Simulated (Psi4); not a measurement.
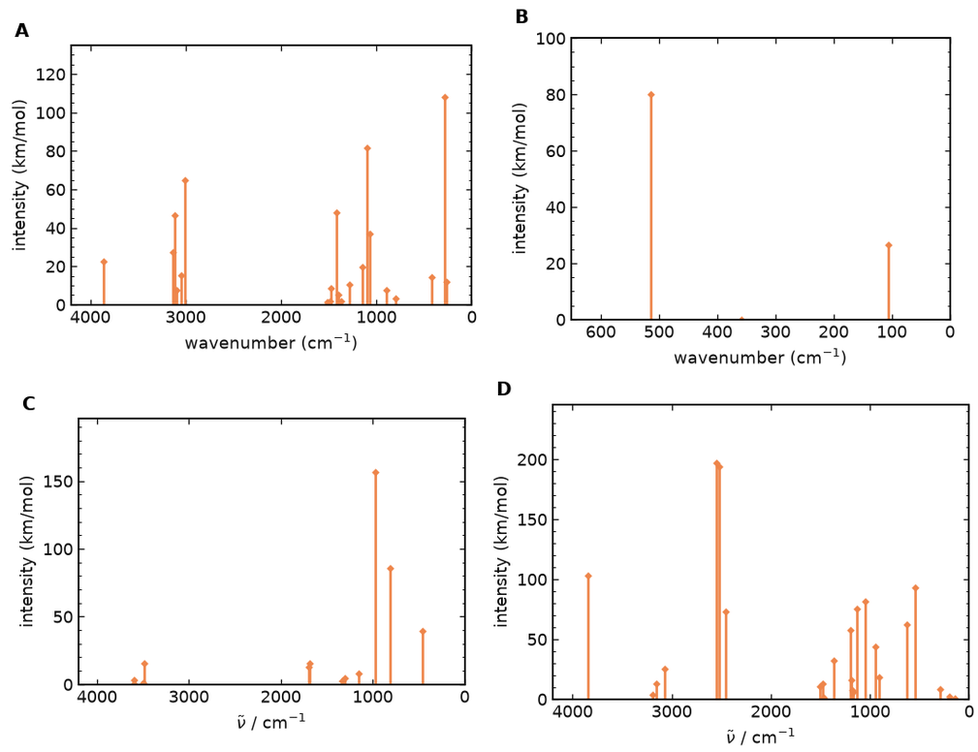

Unscaled harmonic wavenumbers and double-harmonic intensities, PBE0/def2-TZVP (dispersion D4) with Psi4 1.11, at a geometry relaxed at this level, isolated molecule. Modes within 2 cm⁻¹ of each other count as one line, with their intensities summed.

### Pair each panel with its molecule.
1. ZnCl₂, SMILES [Cl][Zn][Cl], singlet
2. CH₇BO, SMILES [BH3-][OH+]C
3. C₂H₆O, SMILES CCO
4. N₂H₄, SMILES NN

A: 3 (most intense lines at 283.8, 1102.3 and 3003.2 cm⁻¹)
B: 1 (most intense lines at 513.7 and 105.2 cm⁻¹)
C: 4 (most intense lines at 971.1, 810.5 and 460.7 cm⁻¹)
D: 2 (most intense lines at 2553.4, 2520.9 and 3840.7 cm⁻¹)

Cost: 4 timed runs behind this (inputs of 3 to 10 atoms) took 1.7 to 24 min of wall time each, on 2 threads of Intel Xeon at 2.5 GHz (Skylake/Cascade Lake). The hosts were shared with other jobs.
